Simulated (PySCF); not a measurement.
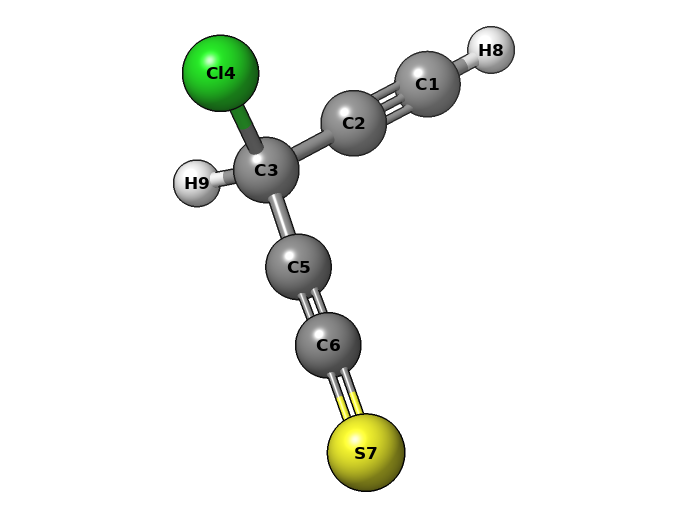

The species is neutral and a spin doublet. The geometry was computed by an optimisation with GFN2-xTB. No frequency run is at hand to confirm it as a minimum. Level of theory: UKS B3LYP, pcH-1 on C Cl H S, non-relativistic (PySCF 2.14.0). The run warned: orbitally degenerate or nearly so: second-order g, spin-orbit hyperfine and D do not apply. Fermi-contact and spin-dipolar terms alone, no spin-orbit part.

Which nucleus has the largest dipolar (anisotropic) hyperfine coupling?

Answer. 33S at S7: principal values −63.9, −62.4, 126.3 MHz.

List the isotropic and dipolar parts for the nuclei with the largest dipolar parts, one of each equivalent set.

```csv
atom,isotope,a_iso (MHz),dipolar part (MHz)
S7,33S,16.3,"−63.9, −62.4, 126.3"
C5,13C,35.0,"−37.8, −34.0, 71.8"
C6,13C,−41.2,"−6.0, −3.9, 9.9"
H9,1H,42.1,"−2.9, −2.0, 4.9"
C2,13C,34.2,"−2.4, −1.5, 3.9"
C1,13C,3.1,"−2.0, −0.7, 2.6"
H8,1H,−0.6,"−1.1, −0.4, 1.6"
C3,13C,−16.4,"−1.2, 0.5, 0.8"
```

Time and hardware: the PySCF run behind this (9 atoms in its input) took 59 s of wall time on one thread of Arm Neoverse V1, with a peak memory of 0.73 GiB. The host was shared with other jobs, which can slow a run.
